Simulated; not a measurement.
# A ladder of settings on twisted graphene double bilayer, 21.79° (56 atoms), part 2 of 3

Aim: see how far forces and energy of twisted graphene double bilayer, 21.79° (56 atoms) move when the settings change, and what each change costs.

Kohn-Sham DFT, PBE+D3(BJ), PAW (set soft_2), plane waves.

The cell: 56 C. The cell is under 6 Å thick along two periodic directions.

So far. Step 3 (Isolated slab (cell lengthened by the program)): Forces differ from the reference by 0.05 meV/Å r.m.s.; the energy by +0.18 meV/atom. It took 49 s and 12 cycles; the reference's time can't be set against it, since the two runs asked for unlike analyses.

## 4. Functional PBEsol+D3(BJ)

PBEsol restores the gradient expansion of exchange for slowly varying densities and usually gives shorter bonds in solids than PBE. Besides, the parameters of the dispersion term change with the functional.

This step: Kohn-Sham DFT, PBEsol+D3(BJ), PAW (set soft_2), plane waves.

File input.yaml:

```yaml
crystal:
  lattice:
    - [6.5085, 0.0, 0.0]
    - [-3.25425, 5.63653, 0.0]
    - [0.0, 0.0, 24.08]
  atoms:
    [... the 56 atom lines of step 2 ...]
kpoints:
  mp_grid: { grid: [3, 3, 1] }
hamiltonian:
  xc: pbesol
  dispersion: d3bj
scf:
  occupations: { method: gaussian, width: 0.025 }
output:
  forces: true
  populations: true
  dos:
    method: { smearing: { sigma: 0.15 } }
    de: 0.1
    projected:
      site_lists:
        C: [C]
        layer_1: [0, 1, 2, 3, 4, 5, 6, 7, 8, 9, 10, 11, 12, 13]
        layer_2: [14, 15, 16, 17, 18, 19, 20, 21, 22, 23, 24, 25, 26, 27]
        layer_3: [28, 29, 30, 31, 32, 33, 34, 35, 36, 37, 38, 39, 40, 41]
        layer_4: [42, 43, 44, 45, 46, 47, 48, 49, 50, 51, 52, 53, 54, 55]
  eigenvalues: true
```

On the command line:

```console
$ dft run input.yaml --threads 4 --pin off --max-ram 8192MiB --backend cpu --events-out ev --progress --plain --runs-dir out
```

Numbers of over 12 decimals in the logs are rounded to 6 here.

Output:

```text
[...]
Crystal: 56 atoms, lattice volume = 883.383 Å³
Basis set: ecut = 420 eV, 17229 PW (Γ), exchange–correlation on 90×90×324 points (8 copies of the dense FFT grid, shifted against one another)
Bands: 168, of which v1, the nominal top of the filled ones, is band 112 counted from 1 (111 counted from 0)
Symmetry: 3 space group operations
[...]
k-points: 3 of 9 (time reversal used)
[...]
SCF iter   1: F=—  HF=-13819.193493 eV  |F-HF|=—  |Δ(HF+E_count)|=         —  Δρ=3.96e-3  dr2=6.50e-1  ethr=1.77e-3  ⟨swp⟩=11.3  Hψ=3341  notcnv=0  defer=85
[...]
SCF iter  11: F=—  HF=-13819.195797 eV  |F-HF|=—  |Δ(HF+E_count)|=   2.56e-4  Δρ=4.37e-6  dr2=8.49e-7  ethr=1.36e-9  ⟨swp⟩=2.0  Hψ=653  notcnv=0  defer=146
SCF iter  12: F=-13819.195797 eV  HF=-13819.195797 eV  |F-HF|=2.60e-8  |Δ(HF+E_count)|=   7.79e-8  Δρ=1.25e-6  dr2=2.99e-8  ethr=4.46e-11  ⟨swp⟩=26.0  Hψ=4084  notcnv=0
SCF 1 converged in 12 iterations: F = -13819.195797 eV  dr2 = 2.99e-8
[...]
SCF converged after 12 iterations
Free energy (F): -13819.195797 eV
[...]
Internal energy: -13819.183271 eV  (E = F + TS)
E sigma→0 (E₀):  -13819.189534 eV
Entropy (-TS):   -0.012526 eV (-0.224 meV/atom)
Fermi energy:    1.950959 eV
[...]
Σ components = -13819.195797   (vs F -13819.195797, Δ=0.00e0)
--- Forces (eV/Å), atoms counted from 1 ---
  atom   1  C     -0.00098778    -0.00067157    -0.01528742
  atom   2  C     -0.00119916    -0.00083947     0.05697399
  atom   3  C      0.00000000     0.00000000    -0.01478147
  atom   4  C      0.00172061     0.00008599     0.05599345
[...]
atom  56  C     -0.00033386     0.00050613     0.01618213
  max |Σ_I F_I| component: 1.36e-5 eV/Å
--- Band table (eV) ---
[...]
--- Löwdin populations: 56 sites ---
  site symbol       q [e]
     0      C      3.9630
     1      C      3.9610
     2      C      3.9630
[...]
55      C      3.9630
  spilling = 0.008803 (of n_electrons = 224.000000)
```

The job ended after 20 s (4 threads of Arm Neoverse V2, shared host; peak memory 2 GiB).

Forces differ from the reference by 4.6 meV/Å r.m.s.

## 5. Functional BLYP+D3(BJ)

BLYP pairs Becke exchange with LYP correlation, a common choice for molecules and liquids; it tends to underbind solids. Besides, the parameters of the dispersion term change with the functional.

This step: Kohn-Sham DFT, BLYP+D3(BJ), PAW (set soft_2), plane waves.

input.yaml: that of step 4 with these lines changed.

```diff
@@ -10,3 +10,3 @@
 hamiltonian:
-  xc: pbesol
+  xc: blyp
   dispersion: d3bj
```

Output:

```text
[...]
Crystal: 56 atoms, lattice volume = 883.383 Å³
Basis set: ecut = 420 eV, 17229 PW (Γ), exchange–correlation on 90×90×324 points (8 copies of the dense FFT grid, shifted against one another)
Bands: 168, of which v1, the nominal top of the filled ones, is band 112 counted from 1 (111 counted from 0)
Symmetry: 3 space group operations
[...]
k-points: 3 of 9 (time reversal used)
[...]
SCF iter   1: F=—  HF=-14114.164960 eV  |F-HF|=—  |Δ(HF+E_count)|=         —  Δρ=9.89e-3  dr2=9.26e-1  ethr=1.77e-3  ⟨swp⟩=10.7  Hψ=3221  notcnv=0  defer=80
[...]
SCF iter  12: F=—  HF=-14113.913581 eV  |F-HF|=—  |Δ(HF+E_count)|=   3.21e-7  Δρ=3.48e-6  dr2=1.65e-7  ethr=3.73e-10  ⟨swp⟩=2.7  Hψ=652  notcnv=0  defer=146
SCF iter  13: F=-14113.913581 eV  HF=-14113.913581 eV  |F-HF|=6.31e-9  |Δ(HF+E_count)|=   8.26e-8  Δρ=1.26e-6  dr2=3.47e-8  ethr=4.46e-11  ⟨swp⟩=27.0  Hψ=4351  notcnv=0
SCF 1 converged in 13 iterations: F = -14113.913581 eV  dr2 = 3.47e-8
[...]
SCF converged after 13 iterations
Free energy (F): -14113.913581 eV
[...]
Internal energy: -14113.901062 eV  (E = F + TS)
E sigma→0 (E₀):  -14113.907321 eV
Entropy (-TS):   -0.012519 eV (-0.224 meV/atom)
Fermi energy:    2.379113 eV
[...]
Σ components = -14113.913581   (vs F -14113.913581, Δ=0.00e0)
--- Forces (eV/Å), atoms counted from 1 ---
  atom   1  C     -0.00100213    -0.00074262    -0.00760019
  atom   2  C     -0.00121350    -0.00079530     0.07127703
  atom   3  C     -0.00000000     0.00000000    -0.00711977
  atom   4  C      0.00163756     0.00010575     0.07037585
[...]
atom  56  C     -0.00034610     0.00040932     0.00852355
  max |Σ_I F_I| component: 1.14e-4 eV/Å
--- Band table (eV) ---
[...]
--- Löwdin populations: 56 sites ---
  site symbol       q [e]
     0      C      3.9593
     1      C      3.9578
     2      C      3.9593
[...]
55      C      3.9593
  spilling = 0.009707 (of n_electrons = 224.000000)
```

It took 22 s on 4 threads; peak memory 2 GiB; 87 s of CPU time.

Forces differ from the reference by 9.3 meV/Å r.m.s.

## 6. K-mesh 4×4×1

Large cells are often run on few k-points; this run checks whether the reference had enough.

This step: Kohn-Sham DFT, PBE+D3(BJ), PAW (set soft_2), plane waves.

input.yaml: that of step 5 with these lines changed.

```diff
@@ -8,5 +8,5 @@
 kpoints:
-  mp_grid: { grid: [3, 3, 1] }
+  mp_grid: { grid: [4, 4, 1] }
 hamiltonian:
-  xc: blyp
+  xc: pbe
   dispersion: d3bj
@@ -18,3 +18,3 @@
   dos:
-    method: { smearing: { sigma: 0.15 } }
+    method: { smearing: { sigma: 0.08 } }
     de: 0.1
```

Output:

```text
[...]
Crystal: 56 atoms, lattice volume = 883.383 Å³
Basis set: ecut = 420 eV, 17229 PW (Γ), exchange–correlation on 90×90×324 points (8 copies of the dense FFT grid, shifted against one another)
Bands: 168, of which v1, the nominal top of the filled ones, is band 112 counted from 1 (111 counted from 0)
Symmetry: 3 space group operations
[...]
k-points: 4 of 16 (time reversal used)
[...]
SCF iter   1: F=—  HF=-14059.939136 eV  |F-HF|=—  |Δ(HF+E_count)|=         —  Δρ=2.25e-3  dr2=4.77e-2  ethr=1.77e-3  ⟨swp⟩=12.0  Hψ=4524  notcnv=0  defer=108
[...]
SCF iter   7: F=-14059.945799 eV  HF=-14059.945798 eV  |F-HF|=5.95e-7  |Δ(HF+E_count)|=   5.15e-7  Δρ=2.90e-6  dr2=4.53e-8  ethr=4.46e-11  ⟨swp⟩=24.8  Hψ=5906  notcnv=0
SCF iter   8: F=-14059.945799 eV  HF=-14059.945799 eV  |F-HF|=1.27e-8  |Δ(HF+E_count)|=   6.13e-7  Δρ=1.22e-6  dr2=2.19e-8  ethr=2.02e-11  ⟨swp⟩=10.5  Hψ=3167  notcnv=0
SCF 1 converged in 8 iterations: F = -14059.945799 eV  dr2 = 2.19e-8
[...]
SCF converged after 8 iterations
an eigenvalue changed by more than its tolerance at an iteration that met the thresholds in force, so the SCF went on 1 time: the last check found none over its tolerance
Free energy (F): -14059.945799 eV
[...]
Internal energy: -14059.945799 eV  (E = F + TS)
E sigma→0 (E₀):  -14059.945799 eV
Fermi energy:    2.063091 eV
[...]
Σ components = -14059.945799   (vs F -14059.945799, Δ=0.00e0)
--- Forces (eV/Å), atoms counted from 1 ---
  atom   1  C     -0.00062696    -0.00167403    -0.02232738
  atom   2  C     -0.00186960    -0.00005368     0.01131001
  atom   3  C      0.00000000     0.00000000    -0.02207191
  atom   4  C      0.00157331     0.00059859     0.01103103
[...]
atom  56  C     -0.00042243    -0.00028460     0.02332945
  max |Σ_I F_I| component: 6.44e-6 eV/Å
--- Band table (eV) ---
[...]
--- Löwdin populations: 56 sites ---
  site symbol       q [e]
     0      C      3.9628
     1      C      3.9595
     2      C      3.9627
[...]
55      C      3.9627
  spilling = 0.009198 (of n_electrons = 224.000000)
```

Wall time 33 s (4 threads); peak memory 2.3 GiB.

Forces differ from the reference by 14 meV/Å r.m.s.; the energy by -10 meV/atom. It took 33 s and 8 cycles; the reference's time can't be set against it, since the two runs asked for unlike analyses.

## 7. Other settings

Changed here: scf.initial_density.chi_scale = 0.3, scf.occupations.method = "methfessel_paxton" and scf.occupations.width = 0.005.

input.yaml, the sections that differ from step 6:

```yaml
kpoints:
  mp_grid: { grid: [3, 3, 1] }
scf:
  occupations: { method: methfessel_paxton, width: 0.005 }
  initial_density: { chi_scale: 0.3 }
output:
  forces: true
  populations: intrinsic
  dos:
    method: { smearing: { sigma: 0.15 } }
    de: 0.1
    projected:
      site_lists:
        C: [C]
        layer_1: [0, 1, 2, 3, 4, 5, 6, 7, 8, 9, 10, 11, 12, 13]
        layer_2: [14, 15, 16, 17, 18, 19, 20, 21, 22, 23, 24, 25, 26, 27]
        layer_3: [28, 29, 30, 31, 32, 33, 34, 35, 36, 37, 38, 39, 40, 41]
        layer_4: [42, 43, 44, 45, 46, 47, 48, 49, 50, 51, 52, 53, 54, 55]
  eigenvalues: true
# crystal, hamiltonian: as in step 6
```

Output:

```text
[...]
Crystal: 56 atoms, lattice volume = 883.383 Å³
Basis set: ecut = 420 eV, 17229 PW (Γ), exchange–correlation on 90×90×324 points (8 copies of the dense FFT grid, shifted against one another)
Bands: 168, of which v1, the nominal top of the filled ones, is band 112 counted from 1 (111 counted from 0)
Symmetry: 3 space group operations
[...]
k-points: 3 of 9 (time reversal used)
[...]
SCF iter   1: F=—  HF=-14089.235341 eV  |F-HF|=—  |Δ(HF+E_count)|=         —  Δρ=9.81e-2  dr2=7.57e1  ethr=3.10e-3  ⟨swp⟩=7.7  Hψ=2622  notcnv=0  defer=91
[...]
SCF iter  39: F=—  HF=-14059.349054 eV  |F-HF|=—  |Δ(HF+E_count)|=   3.89e-9  S|Δr|=    0.00e0  Δρ=2.85e-6  dr2=6.83e-7  ethr=4.75e-10  ⟨swp⟩=1.0  Hψ=357  notcnv=0  defer=146
SCF iter  40: F=-14059.349054 eV  HF=-14059.349054 eV  |F-HF|=1.33e-8  |Δ(HF+E_count)|=   1.90e-9  S|Δr|=    0.00e0  Δρ=6.70e-7  dr2=1.45e-8  ethr=4.46e-11  ⟨swp⟩=33.3  Hψ=5364  notcnv=0
SCF 1 converged in 40 iterations: F = -14059.349054 eV  dr2 = 1.45e-8
[...]
SCF converged after 40 iterations
Stability not checked: this state was not tested for a lower state beside it, because cold or Methfessel-Paxton smearing, or corrected tetrahedra, fill the levels in a way that the test cannot read (fill_not_monotonic; see scf.lower_state_search)
Free energy (F): -14059.349054 eV
[...]
Internal energy: -14059.347803 eV  (E = F + TS)
E sigma→0 (E₀):  -14059.348741 eV
Entropy (-TS):   -0.001251 eV (-0.022 meV/atom)
Fermi energy:    2.032324 eV
Step filling:    the computed levels leave a gap of 0.0002 eV = 0.0 smearing widths at the electron count; against every level under it full and every level over it empty, smearing changes F+E_penalty+E_count by -1.145 meV and its σ→0 estimate by -0.832 meV
[...]
Σ components = -14059.349054   (vs F -14059.349054, Δ=0.00e0)
--- Forces (eV/Å), atoms counted from 1 ---
  atom   1  C     -0.00099992    -0.00075647    -0.02630534
  atom   2  C     -0.00124266    -0.00081056     0.04549455
  atom   3  C      0.00000000     0.00000000    -0.02583869
  atom   4  C      0.00167096     0.00013591     0.04458928
[...]
atom  56  C     -0.00022081     0.00044053     0.02727017
  max |Σ_I F_I| component: 3.82e-6 eV/Å
--- Band table (eV) ---
[...]
--- intrinsic populations: 56 sites ---
  site symbol       q [e]
     0      C      4.0002
     1      C      3.9985
     2      C      4.0002
[...]
55      C      4.0002
  spilling = 0.000000 (of n_electrons = 224.000000)
```

Run time: 34 s. Hardware: 4 threads; peak memory 2 GiB.

Forces differ from the reference by 0.035 meV/Å r.m.s.; the energy by +0.20 meV/atom. It took 34 s and 40 cycles; the reference's time can't be set against it, since the two runs asked for unlike analyses.

## 8. What each setting buys

Each row is set against the plane-wave reference (Kohn-Sham DFT, PBE+D3(BJ), PAW (set soft_2), plane waves; r.m.s. force component 0.0249 eV/Å). Energies are set beside the reference only for runs with its functional, potentials and electron count. Times are for 4 threads of Arm Neoverse V2, shared host. The reference's time includes ELF and grids, which some other runs skip.

| run | Δ force, r.m.s. (meV/Å) | Δ energy (meV/atom) | cycles | time | host memory (GiB) |
| --- | --- | --- | --- | --- | --- |
| reference | - | - | 11 | 22 s | 2.0 |
| isolated slab (cell lengthened by the program) | 0.05 | 0.177 | 12 | 49 s | 3.4 |
| functional PBEsol+D3(BJ) | 4.61 | - | 12 | 20 s | 2.0 |
| functional BLYP+D3(BJ) | 9.35 | - | 13 | 22 s | 2.0 |
| k-mesh 4×4×1 | 14.0 | -10.5 | 8 | 33 s | 2.3 |
| scf.initial_density.chi_scale = 0.3, scf.occupations.method = "methfessel_paxton" and scf.occupations.width = 0.005 | 0.035 | 0.201 | 40 | 34 s | 2.0 |

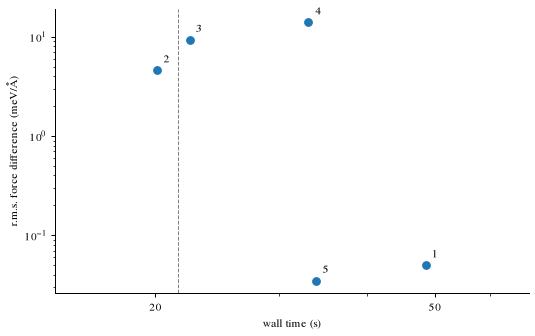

Force difference from the reference against wall time; the dashed line marks the reference's time. Points: 1 isolated slab (cell lengthened by the program); 2 functional PBEsol+D3(BJ); 3 functional BLYP+D3(BJ); 4 k-mesh 4×4×1; 5 scf.initial_density.chi_scale = 0.3, scf.occupations.method = "methfessel_paxton" and scf.occupations.width = 0.005.

## 9. The reference in detail

The comparisons rest on this run, so its electronic structure is set out here.

Length of the force by element:

| element | coordination | atoms | mean length of the force (eV/Å) | spread | least | most |
| --- | --- | --- | --- | --- | --- | --- |
| C | all | 56 | 0.0396 | 0.0171 | 0.007 | 0.0713 |

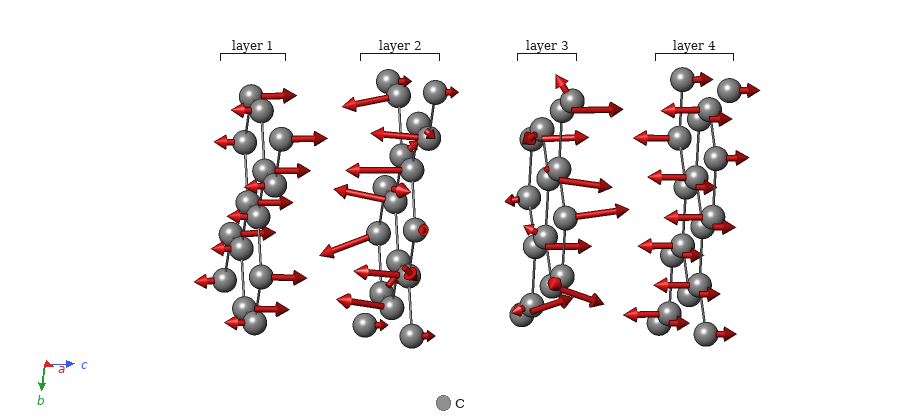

Forces as arrows; the longest in the cell is 0.0713 eV/Å. Bonds to atoms that aren't drawn are left out. Some periodic images of atoms are drawn too.

Intrinsic-atomic-orbital charges by element:

| element | coordination | atoms | mean charge (e) | spread | least | most |
| --- | --- | --- | --- | --- | --- | --- |
| C | all | 56 | 0 | 0.0013 | -0.0025 | 0.0016 |

By region:

| region | atoms | mean length of the force (eV/Å) | net charge (e) |
| --- | --- | --- | --- |
| layer 1 | 14 | 0.036 | 0.01 |
| layer 2 | 14 | 0.043 | -0.01 |
| layer 3 | 14 | 0.042 | -0.01 |
| layer 4 | 14 | 0.037 | 0.01 |

States in the cell by windows of 1 eV, zero at the Fermi level; the larger projections on atomic orbitals stand beside the total:

| from (eV) | to (eV) | total | C p | layer 4 | layer 1 | layer 3 | layer 2 | C s |
| --- | --- | --- | --- | --- | --- | --- | --- | --- |
| -18 | -17 | 5.3 | 1.8 | 1.3 | 1.3 | 1.3 | 1.3 | 3.3 |
| -17 | -16 | 12.5 | 4.9 | 3.0 | 3.0 | 3.2 | 3.2 | 7.4 |
| -16 | -15 | 5.7 | 2.5 | 1.4 | 1.4 | 1.4 | 1.4 | 3.1 |
| -15 | -14 | 11.4 | 5.2 | 2.8 | 2.8 | 2.8 | 2.8 | 6.0 |
| -14 | -13 | 4.3 | 2.0 | 1.0 | 1.0 | 1.1 | 1.1 | 2.3 |
| -13 | -12 | 14.7 | 9.6 | 3.7 | 3.7 | 3.6 | 3.6 | 5.0 |
| -12 | -11 | 6.7 | 4.5 | 1.7 | 1.7 | 1.6 | 1.6 | 2.1 |
| -11 | -10 | 9.4 | 7.0 | 2.3 | 2.3 | 2.3 | 2.3 | 2.3 |
| -10 | -9 | 12.6 | 10.1 | 3.1 | 3.1 | 3.1 | 3.1 | 2.3 |
| -9 | -8 | 10.3 | 8.6 | 2.4 | 2.4 | 2.7 | 2.7 | 1.6 |
| -8 | -7 | 16.2 | 14.6 | 4.2 | 4.2 | 3.8 | 3.8 | 1.4 |
| -7 | -6 | 27.9 | 26.3 | 6.9 | 6.9 | 7.0 | 7.0 | 1.4 |
| -6 | -5 | 17.8 | 17.5 | 4.0 | 4.0 | 4.8 | 4.8 | 0.2 |
| -5 | -4 | 18.6 | 18.1 | 5.2 | 5.2 | 4.1 | 4.1 | 0.4 |
| -4 | -3 | 14.9 | 14.8 | 3.3 | 3.3 | 4.1 | 4.1 | 0.0 |
| -3 | -2 | 11.9 | 11.9 | 3.2 | 3.2 | 2.7 | 2.7 | 0.0 |
| -2 | -1 | 7.0 | 6.9 | 1.6 | 1.6 | 1.8 | 1.8 | 0.0 |
| -1 | 0 | 1.7 | 1.7 | 0.4 | 0.4 | 0.4 | 0.4 | 0.0 |
| 0 | 1 | 1.9 | 1.9 | 0.5 | 0.5 | 0.5 | 0.5 | 0.0 |
| 1 | 2 | 7.2 | 7.0 | 1.9 | 1.8 | 1.6 | 1.6 | 0.0 |
| 2 | 3 | 14.1 | 13.6 | 3.3 | 3.3 | 3.5 | 3.5 | 0.0 |
| 3 | 4 | 3.6 | 2.4 | 0.6 | 0.6 | 0.6 | 0.6 | 0.0 |
| 4 | 5 | 8.7 | 5.7 | 1.5 | 1.5 | 1.4 | 1.4 | 0.0 |

Between -20 and -18 eV lie 15 more states.

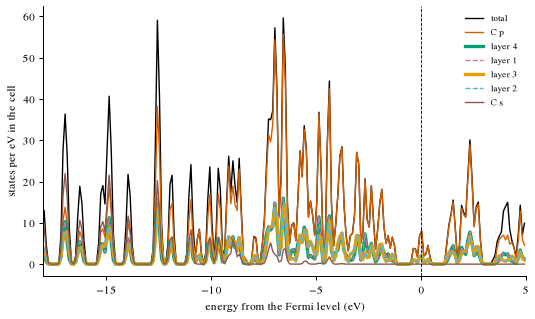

Total and projected density of states, with the broadening of the input.

The levels nearest the highest filled one (over half full), pooled over k-points and spins:

| level less the highest filled one (eV) | occupation |
| --- | --- |
| -1.57 | 2 |
| -1.33 | 2 |
| -0.311 | 2 |
| -0.311 | 2 |
| 0 | 1.04 |
| 0 | 1.04 |
| 0.0016 | 0.963 |
| 0.0016 | 0.963 |
| 0.330 | 0 |
| 0.330 | 0 |
| 1.30 | 0 |
| 1.44 | 0 |

Planar average of the electrostatic potential energy along the normal, with the Fermi level as zero, after a running mean with a triangular window 4 Å wide at its base:

| height (Å) | potential energy (eV) |
| --- | --- |
| 0.0 | 4.25 |
| 0.9 | 4.25 |
| 1.9 | 4.25 |
| 2.8 | 4.25 |
| 3.9 | 4.22 |
| 4.8 | 3.48 |
| 5.8 | -2.43 |
| 6.7 | -8.32 |
| 7.7 | -6.20 |
| 8.6 | -2.53 |
| 9.5 | -5.21 |
| 10.6 | -8.87 |
| 11.4 | -4.20 |
| 12.5 | -3.29 |
| 13.4 | -8.11 |
| 14.4 | -6.49 |
| 15.3 | -2.57 |
| 16.2 | -4.94 |
| 17.2 | -8.98 |
| 18.1 | -3.95 |
| 19.2 | 2.79 |
| 20.1 | 4.18 |
| 21.1 | 4.25 |
| 22.0 | 4.25 |
| 23.0 | 4.25 |
| 23.9 | 4.25 |

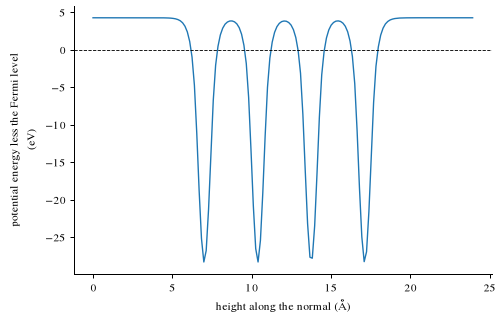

Planar average of the electrostatic potential energy; the dashed line is the Fermi level.

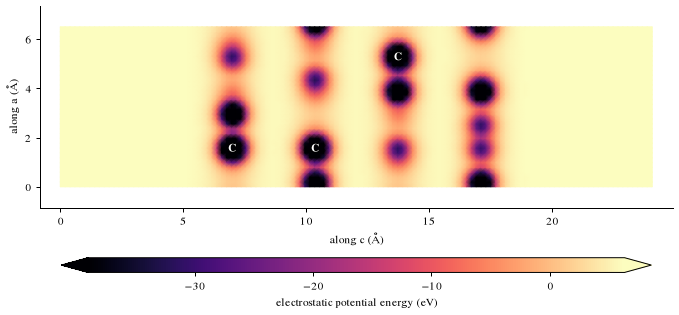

Electrostatic potential energy in the ca plane at fractional y = 0.048, with atoms of C within 0.2 Å of it. With pseudopotentials it is smooth inside the atoms' cores, unlike the true potential.

[end of part 2 of 3]

[Logs are printed without paths, hosts, clocks, repeated set-up lines and the standing remarks that a program may print on its own settings, such as how far it seeks lower states.]

[Hosts, paths, dates, database ids (printed as entryN), source tags and the programs' standing remarks are cut or masked in the printed files.]
